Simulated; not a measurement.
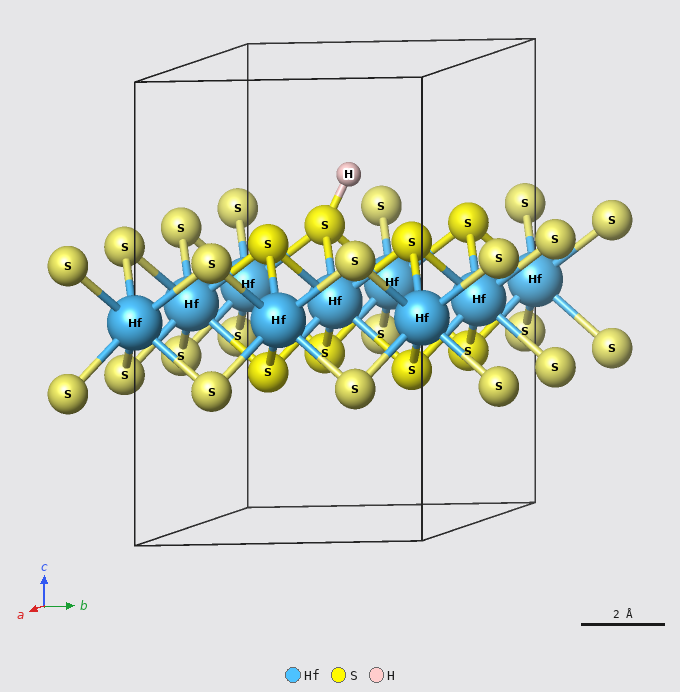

**Figure 1.** The structure as given in the input (ball-and-stick view of the cell of the calculation, with the vacuum cut short, seen slightly off an axis; neighbours outside the cell are drawn fainter). An atom can appear more than once, as a periodic image. Near neighbours in the periodic cell (some may lie outside the picture): Hf has 6 S at 2.56 Å; S has 1 H at 1.37 Å and 3 Hf at 2.56 Å; S has 3 Hf at 2.56 Å; H has 1 S at 1.37 Å.

**Hf4HS8: geometry relaxation**

Hf4HS8 (slab, 13 atoms in the cell), computed with DFT PBE+D3(BJ), scalar-relativistic, plane waves, PAW, PAW set soft_1.

The run did not end well. The input holds or restrains some coordinates. Forces given for the steps count only the free coordinates.

Input file:
```yaml
crystal:
  lattice:
    - [7.0257871855, 0.0, 0.0]
    - [-3.5128935927, 6.0845101842, 0.0]
    - [0.0, 0.0, 18.6400026982]
  atoms:
    - { symbol: Hf, position: [0.0, 0.0, 0.2988197716] }
    - { symbol: Hf, position: [0.0, 0.5, 0.2988197716] }
    - { symbol: Hf, position: [0.5, 0.0, 0.2988197716] }
    - { symbol: Hf, position: [0.5, 0.5, 0.2988197716] }
    - { symbol: S, position: [0.1666666667, 0.3333333333, 0.3830472996] }
    - { symbol: S, position: [0.1666666667, 0.8333333333, 0.3830472996] }
    - { symbol: S, position: [0.6666666667, 0.3333333333, 0.3830472996] }
    - { symbol: S, position: [0.6666666667, 0.8333333333, 0.3830472996] }
    - { symbol: S, position: [0.1666666667, 0.3333333333, 0.2145922436] }
    - { symbol: S, position: [0.1666666667, 0.8333333333, 0.2145922436] }
    - { symbol: S, position: [0.6666666667, 0.3333333333, 0.2145922436] }
    - { symbol: S, position: [0.6666666667, 0.8333333333, 0.2145922436] }
    - { symbol: H, position: [0.1666666667, 0.4166666667, 0.4493704806], spin: 1.0 }
basis:
  ecutwfc: 420
kpoints:
  mp_grid: { grid: [6, 6, 1] }
hamiltonian:
  xc: pbe
  pseudopotentials: { kind: paw, paw: { folder: soft_1 } }
  dispersion: d3bj
scf:
  occupations: { method: gaussian, width: 0.05 }
output:
  forces: true
  eigenvalues: true
  populations: true
  write_density: true
  write_potential: true
  elf: true
  volumetric_format: npy
magnetization:
  spin_polarized: true
relax:
  adjacent_minimum: "off"
  f_tol: 0.025
  max_steps: 16
  constraints:
    - { sites: [0, 1, 2, 3, 4, 5, 6, 7, 8, 9, 10, 11] }
    - { sites: [12], fix: xy }
efield:
  axis: 3
  dipole_correction: true
  ramp_width: 0.04
```

Launched with:
```bash
dft run input.yaml --threads 2 --pin off --max-ram 6144MiB --backend cpu --events-out ev --progress --plain --runs-dir out
```

The program's output:
```
Engine: dft, x86_64-unknown-linux-gnu
Pseudopotentials: kind: paw
Pseudopotential: Hf, paw, valence charge 26, recommended cutoff 420 eV (normal), [file]
Pseudopotential: S, paw, valence charge 6, recommended cutoff 420 eV (normal), [file]
Pseudopotential: H, paw, valence charge 1, recommended cutoff 420 eV (normal), [file]
Functional definition: PBE
  parameter kappa = 0.804
  parameter beta = 0.06672455060314922
  exchange = pbe_x(kappa = kappa, mu = beta*pi^2/3)
  correlation = pbe_c(beta = beta)
Crystal: 13 atoms, lattice volume = 796.832 Å³
Basis set: ecut = 420 eV, 15537 PW (Γ), exchange–correlation on 96×96×250 points (8 copies of the dense FFT grid, shifted against one another)
Bands: 93, of which v1, the nominal top of the filled ones, is band 77 counted from 1 (76 counted from 0)
Symmetry: 1 space group operations
k-points: 20 of 36 (time reversal used)
Non-local potential: Hf, projectors of the file, l = 0: 3, l = 1: 2, l = 2: 2, l = 3: 3
Non-local potential: S, projectors of the file, l = 0: 2, l = 1: 2, l = 2: 1
Non-local potential: H, projectors of the file, l = 0: 2, l = 1: 1
PAW form: soft (Blöchl's): semilocal exchange-correlation on the pseudo side does not see the compensation charge
PAW one-centre angular grid: Hf, 590 points (default); XC on 64 Gauss nodes
PAW one-centre angular grid: S, 110 points (default); XC on 64 Gauss nodes
PAW one-centre angular grid: H, 110 points (default); XC on 64 Gauss nodes
Initial density: superposition of atomic densities (neutral atoms: chi_scale 0, normalization atom)
Starting moments: Σ|m| = 1 μB on 1 of 13 sites
Initial wavefunctions: pseudopotential atomic-orbital guess
Functional: x = pbe(κ = 0.804, μ = 0.2195149727645171), c = pbe(β = 0.06672455060314922)
SCF iter   1: F=—  HF=-70142.660437 eV  |F-HF|=—  |Δ(HF+E_count)|=         —  Δρ=1.64e-2 (↑1.61e-2 ↓1.64e-2)  dr2=1.26e1  dr2_m=2.66e-1  M=0.134 μB ∫|m|=0.364 μB  β_m=0.30  ethr=3.10e-3  p=0.000 e·Å  D=2.56e-8 V/Å  ΔV_dip=-0.00 eV  dr2_dipole=1.89e-1  V_vac-E_F(+/−)=6.08/6.08 eV  ⟨swp⟩=7.9  Hψ=16904  notcnv=0  defer=30
efield: sawtooth ramp at fractional position 0.8120 (placed from the atoms, in the widest stretch of the axis that holds none; the zero of the levels goes with the place), width 0.0400; the density the first Hamiltonian is built on has a dipole p = 0.000 e·Å; the dipole correction subtracts the counter field D = 2.56e-8 V/Å, which shifts the + side's vacuum level by -0.00 eV against the − side's; the planar-averaged density in the ramp window peaks in size at 3.5e-6 e/Å³
preconditioner: auto → LDOS  [metal: Δε(μ)=0.004 eV  Ē_g=11.547 eV  σ=0.050 eV  W_gap=0.04  n_scr=126 (ndim 8)  ℏωp=14.5 eV  f_vac=0.641  D(μ)=10.11/eV (n_scr^D=50)]
spin=Collinear: LDOS preconditioning applied to the charge; magnetization (m = ρ↑ − ρ↓) channel mixes plain (no charge-response kernel on spin).
SCF iter   2: F=—  HF=-70140.634796 eV  |F-HF|=—  |Δ(HF+E_count)|=    2.03e0  Δρ=1.16e-2 (↑1.09e-2 ↓1.16e-2)  dr2=5.58e0  dr2_m=1.61e-1  M=0.128 μB ∫|m|=0.306 μB  β_m=0.30  ethr=3.10e-3  p=0.075 e·Å  D=1.70e-2 V/Å  ΔV_dip=-0.32 eV  dr2_dipole=9.04e-2  V_vac-E_F(+/−)=5.44/5.76 eV  ⟨swp⟩=2.5  Hψ=5544  notcnv=0  defer=378  κ⁻¹=1.0e0(r=1)
SCF iter   3: F=—  HF=-70139.597321 eV  |F-HF|=—  |Δ(HF+E_count)|=    1.04e0  Δρ=6.82e-3 (↑6.09e-3 ↓6.82e-3)  dr2=1.33e0  dr2_m=9.26e-2  M=0.121 μB ∫|m|=0.269 μB  β_m=0.30  ethr=3.10e-3  p=0.178 e·Å  D=4.05e-2 V/Å  ΔV_dip=-0.76 eV  dr2_dipole=1.39e-2  V_vac-E_F(+/−)=4.71/5.46 eV  ⟨swp⟩=3.1  Hψ=6165  notcnv=0  defer=378  κ⁻¹=1.5e-2(r=2)
SCF iter   4: F=—  HF=-70139.598239 eV  |F-HF|=—  |Δ(HF+E_count)|=   9.18e-4  Δρ=3.27e-3 (↑3.27e-3 ↓3.21e-3)  dr2=8.07e-2  dr2_m=5.54e-2  M=0.118 μB ∫|m|=0.226 μB  β_m=0.30  ethr=8.67e-4  p=0.226 e·Å  D=5.13e-2 V/Å  ΔV_dip=-0.96 eV  dr2_dipole=8.85e-5  V_vac-E_F(+/−)=4.69/5.65 eV  ⟨swp⟩=3.5  Hψ=5639  notcnv=0  defer=384  κ⁻¹=1.4e-3(r=3)
SCF iter   5: F=—  HF=-70139.653914 eV  |F-HF|=—  |Δ(HF+E_count)|=   5.57e-2  Δρ=2.45e-3 (↑2.45e-3 ↓2.41e-3)  dr2=3.79e-2  dr2_m=3.27e-2  M=0.119 μB ∫|m|=0.204 μB  β_m=0.30  ethr=5.27e-5  p=0.224 e·Å  D=5.09e-2 V/Å  ΔV_dip=-0.95 eV  dr2_dipole=3.93e-6  V_vac-E_F(+/−)=4.73/5.68 eV  ⟨swp⟩=2.4  Hψ=6050  notcnv=0  defer=384  κ⁻¹=1.1e-3(r=4)
SCF iter   6: F=—  HF=-70139.697516 eV  |F-HF|=—  |Δ(HF+E_count)|=   4.36e-2  Δρ=1.72e-3 (↑1.70e-3 ↓1.72e-3)  dr2=8.88e-3  dr2_m=1.96e-2  M=0.122 μB ∫|m|=0.190 μB  β_m=0.30  ethr=2.48e-5  p=0.215 e·Å  D=4.87e-2 V/Å  ΔV_dip=-0.91 eV  dr2_dipole=6.16e-6  V_vac-E_F(+/−)=4.82/5.73 eV  ⟨swp⟩=2.0  Hψ=6030  notcnv=0  defer=384  κ⁻¹=2.7e-4(r=5)
SCF iter   7: F=—  HF=-70139.713331 eV  |F-HF|=—  |Δ(HF+E_count)|=   1.58e-2  Δρ=1.32e-3 (↑1.32e-3 ↓1.32e-3)  dr2=2.85e-3  dr2_m=1.18e-2  M=0.127 μB ∫|m|=0.182 μB  β_m=0.30  ethr=5.81e-6  p=0.213 e·Å  D=4.83e-2 V/Å  ΔV_dip=-0.90 eV  dr2_dipole=2.11e-5  V_vac-E_F(+/−)=4.84/5.74 eV  ⟨swp⟩=2.1  Hψ=6124  notcnv=0  defer=384  κ⁻¹=6.6e-5(r=6)
SCF iter   8: F=—  HF=-70139.724366 eV  |F-HF|=—  |Δ(HF+E_count)|=   1.10e-2  Δρ=1.02e-3 (↑9.78e-4 ↓1.02e-3)  dr2=6.96e-4  dr2_m=7.13e-3  M=0.134 μB ∫|m|=0.178 μB  β_m=1.17  ethr=1.86e-6  p=0.210 e·Å  D=4.77e-2 V/Å  ΔV_dip=-0.89 eV  dr2_dipole=1.92e-7  V_vac-E_F(+/−)=4.86/5.75 eV  ⟨swp⟩=3.0  Hψ=6234  notcnv=0  defer=378
Mixer restart at iter 8: flushing history
spin-set hold released at iteration 8 (site moments contracting): the magnetisation degrees of freedom join the quasi-Newton model from the next iteration; the mixer history was flushed
SCF iter   9: F=—  HF=-70139.736650 eV  |F-HF|=—  |Δ(HF+E_count)|=   1.23e-2  Δρ=2.52e-4 (↑2.13e-4 ↓2.52e-4)  dr2=5.18e-4  dr2_m=2.88e-4  M=0.164 μB ∫|m|=0.179 μB  β_m=0.33  ethr=4.55e-7  p=0.211 e·Å  D=4.78e-2 V/Å  ΔV_dip=-0.89 eV  dr2_dipole=3.99e-7  V_vac-E_F(+/−)=4.86/5.75 eV  ⟨swp⟩=4.1  Hψ=9066  notcnv=0  defer=372
density mixer auto → msr1: a metal under ldos (density of states about μ 0.59 of a free-electron gas's, 126 screened modes)
SCF iter  10: F=—  HF=-70139.737620 eV  |F-HF|=—  |Δ(HF+E_count)|=   9.70e-4  Δρ=1.67e-4 (↑1.57e-4 ↓1.67e-4)  dr2=3.53e-4  dr2_m=1.30e-4  M=0.182 μB ∫|m|=0.193 μB  β_m=0.66  ethr=3.38e-7  p=0.211 e·Å  D=4.78e-2 V/Å  ΔV_dip=-0.89 eV  dr2_dipole=6.20e-7  V_vac-E_F(+/−)=4.86/5.75 eV  ⟨swp⟩=3.0  Hψ=5793  notcnv=0  defer=372
SCF iter  11: F=—  HF=-70139.738941 eV  |F-HF|=—  |Δ(HF+E_count)|=   1.32e-3  Δρ=1.09e-4 (↑1.01e-4 ↓1.09e-4)  dr2=7.23e-5  dr2_m=7.41e-5  M=0.256 μB ∫|m|=0.266 μB  β_m=0.83  ethr=2.30e-7  p=0.211 e·Å  D=4.79e-2 V/Å  ΔV_dip=-0.89 eV  dr2_dipole=8.28e-8  V_vac-E_F(+/−)=4.85/5.75 eV  ⟨swp⟩=2.6  Hψ=6261  notcnv=0  defer=372
SCF iter  12: F=—  HF=-70139.739560 eV  |F-HF|=—  |Δ(HF+E_count)|=   6.19e-4  Δρ=1.34e-4 (↑1.27e-4 ↓1.34e-4)  dr2=3.44e-5  dr2_m=1.21e-4  M=0.328 μB ∫|m|=0.341 μB  β_m=0.65  ethr=4.72e-8  p=0.211 e·Å  D=4.79e-2 V/Å  ΔV_dip=-0.89 eV  dr2_dipole=1.36e-7  V_vac-E_F(+/−)=4.86/5.75 eV  ⟨swp⟩=3.0  Hψ=7022  notcnv=0  defer=372
SCF iter  13: F=-70139.742538 eV  HF=-70139.741824 eV  |F-HF|=7.15e-4  |Δ(HF+E_count)|=   2.26e-3  Δρ=1.90e-4 (↑1.90e-4 ↓1.90e-4)  dr2=5.31e-5  dr2_m=2.55e-4  M=0.514 μB ∫|m|=0.536 μB  β_m=0.43  ethr=2.25e-8  p=0.211 e·Å  D=4.78e-2 V/Å  ΔV_dip=-0.89 eV  dr2_dipole=2.88e-8  V_vac-E_F(+/−)=4.86/5.75 eV  ⟨swp⟩=4.0  Hψ=9577  notcnv=0  defer=372
SCF iter  14: F=-70139.745822 eV  HF=-70139.745116 eV  |F-HF|=7.06e-4  |Δ(HF+E_count)|=   3.29e-3  Δρ=1.97e-4 (↑1.97e-4 ↓1.92e-4)  dr2=1.21e-4  dr2_m=2.58e-4  M=0.705 μB ∫|m|=0.740 μB  β_m=0.98  ethr=2.25e-8  p=0.210 e·Å  D=4.78e-2 V/Å  ΔV_dip=-0.89 eV  dr2_dipole=8.84e-7  V_vac-E_F(+/−)=4.87/5.76 eV  ⟨swp⟩=4.2  Hψ=9756  notcnv=0  defer=373
SCF iter  15: F=-70139.747032 eV  HF=-70139.746530 eV  |F-HF|=5.02e-4  |Δ(HF+E_count)|=   1.41e-3  Δρ=1.59e-4 (↑1.55e-4 ↓1.59e-4)  dr2=4.12e-5  dr2_m=1.71e-4  M=0.779 μB ∫|m|=0.825 μB  β_m=0.99  ethr=2.25e-8  p=0.210 e·Å  D=4.77e-2 V/Å  ΔV_dip=-0.89 eV  dr2_dipole=6.63e-7  V_vac-E_F(+/−)=4.87/5.76 eV  ⟨swp⟩=3.7  Hψ=8227  notcnv=0  defer=373
SCF iter  16: F=-70139.747554 eV  HF=-70139.747186 eV  |F-HF|=3.68e-4  |Δ(HF+E_count)|=   6.56e-4  Δρ=1.36e-4 (↑1.34e-4 ↓1.36e-4)  dr2=2.98e-5  dr2_m=1.30e-4  M=0.818 μB ∫|m|=0.870 μB  β_m=0.43  ethr=2.25e-8  p=0.210 e·Å  D=4.77e-2 V/Å  ΔV_dip=-0.89 eV  dr2_dipole=2.02e-8  V_vac-E_F(+/−)=4.87/5.76 eV  ⟨swp⟩=3.2  Hψ=7258  notcnv=0  defer=373
SCF iter  17: F=-70139.748292 eV  HF=-70139.748248 eV  |F-HF|=4.43e-5  |Δ(HF+E_count)|=   1.06e-3  Δρ=8.12e-5 (↑4.00e-5 ↓8.12e-5)  dr2=6.05e-5  dr2_m=2.28e-5  M=0.905 μB ∫|m|=0.976 μB  β_m=0.76  ethr=1.95e-8  p=0.210 e·Å  D=4.76e-2 V/Å  ΔV_dip=-0.89 eV  dr2_dipole=3.09e-7  V_vac-E_F(+/−)=4.89/5.77 eV  ⟨swp⟩=4.0  Hψ=9486  notcnv=0  defer=373
SCF iter  18: F=-70139.747619 eV  HF=-70139.746354 eV  |F-HF|=1.27e-3  |Δ(HF+E_count)|=   1.89e-3  Δρ=2.68e-4 (↑2.61e-4 ↓2.68e-4)  dr2=7.61e-5  dr2_m=5.01e-4  M=0.989 μB ∫|m|=1.101 μB  β_m=0.76  ethr=1.95e-8  p=0.209 e·Å  D=4.75e-2 V/Å  ΔV_dip=-0.89 eV  dr2_dipole=1.53e-7  V_vac-E_F(+/−)=4.91/5.79 eV  ⟨swp⟩=4.3  Hψ=10434  notcnv=0  defer=373  recentre
SCF iter  19: F=-70139.748299 eV  HF=-70139.748230 eV  |F-HF|=6.87e-5  |Δ(HF+E_count)|=   1.88e-3  Δρ=6.44e-5 (↑5.88e-5 ↓6.44e-5)  dr2=8.69e-6  dr2_m=2.66e-5  M=0.892 μB ∫|m|=0.961 μB  β_m=0.77  ethr=1.02e-8  p=0.210 e·Å  D=4.76e-2 V/Å  ΔV_dip=-0.89 eV  dr2_dipole=1.80e-7  V_vac-E_F(+/−)=4.88/5.77 eV  ⟨swp⟩=23.1  Hψ=48500  notcnv=0
SCF iter  20: F=-70139.748437 eV  HF=-70139.748427 eV  |F-HF|=9.58e-6  |Δ(HF+E_count)|=   1.97e-4  Δρ=2.57e-5 (↑2.36e-5 ↓2.57e-5)  dr2=2.52e-6  dr2_m=4.07e-6  M=0.923 μB ∫|m|=0.999 μB  β_m=0.88  ethr=5.68e-9  p=0.210 e·Å  D=4.76e-2 V/Å  ΔV_dip=-0.89 eV  dr2_dipole=2.09e-8  V_vac-E_F(+/−)=4.89/5.77 eV  ⟨swp⟩=18.2  Hψ=49193  notcnv=0
SCF iter  21: F=-70139.748455 eV  HF=-70139.748453 eV  |F-HF|=1.39e-6  |Δ(HF+E_count)|=   2.59e-5  Δρ=1.16e-5 (↑1.16e-5 ↓8.41e-6)  dr2=1.31e-6  dr2_m=5.48e-7  M=0.939 μB ∫|m|=1.021 μB  β_m=0.88  ethr=1.65e-9  p=0.210 e·Å  D=4.76e-2 V/Å  ΔV_dip=-0.89 eV  dr2_dipole=2.88e-9  V_vac-E_F(+/−)=4.89/5.78 eV  ⟨swp⟩=16.6  Hψ=43536  notcnv=0
SCF iter  22: F=-70139.748452 eV  HF=-70139.748448 eV  |F-HF|=3.36e-6  |Δ(HF+E_count)|=   4.94e-6  Δρ=1.52e-5 (↑1.46e-5 ↓1.52e-5)  dr2=1.06e-6  dr2_m=1.47e-6  M=0.943 μB ∫|m|=1.026 μB  β_m=0.88  ethr=8.55e-10  p=0.210 e·Å  D=4.76e-2 V/Å  ΔV_dip=-0.89 eV  dr2_dipole=7.50e-9  V_vac-E_F(+/−)=4.89/5.78 eV  ⟨swp⟩=14.3  Hψ=40266  notcnv=0  recentre
SCF iter  23: F=-70139.748457 eV  HF=-70139.748456 eV  |F-HF|=1.37e-7  |Δ(HF+E_count)|=   7.98e-6  Δρ=3.64e-6 (↑3.64e-6 ↓3.20e-6)  dr2=2.30e-7  dr2_m=5.83e-8  M=0.935 μB ∫|m|=1.015 μB  β_m=0.81  ethr=6.92e-10  p=0.210 e·Å  D=4.76e-2 V/Å  ΔV_dip=-0.89 eV  dr2_dipole=6.83e-11  V_vac-E_F(+/−)=4.89/5.78 eV  ⟨swp⟩=14.6  Hψ=41169  notcnv=0
```

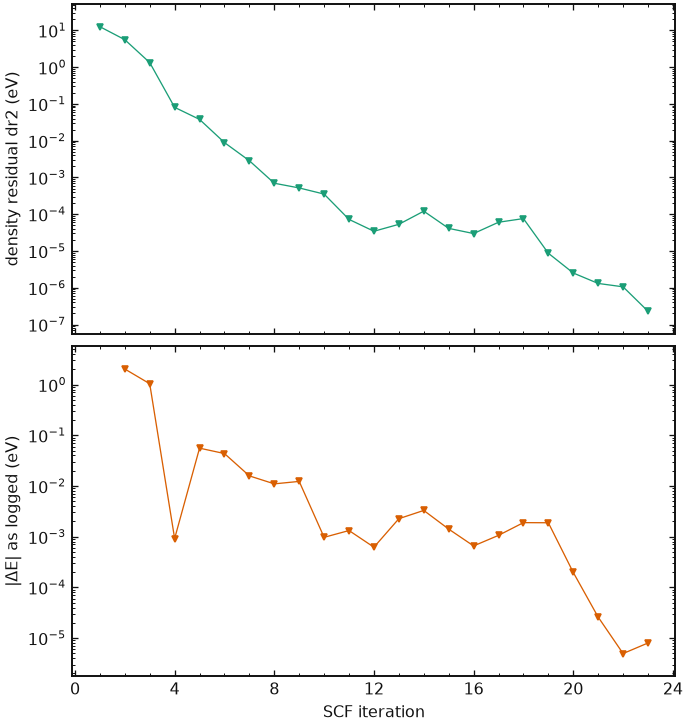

**Figure 2.** Convergence of the self-consistent field: density residual dr2 and size of the energy change against the SCF iteration. The run ended after 23 iterations.

What the run reported:

- outcome: stopped at the time limit
- hardware: 2 threads of Intel Xeon @ 2.50GHz (Skylake/Cascade Lake), 32 GiB of memory available, shared host
- wall time: 11 min (CPU time 22 min)
- peak memory: 2.4 GiB

What went wrong:

The run was cut off by its time limit, so the output is incomplete.
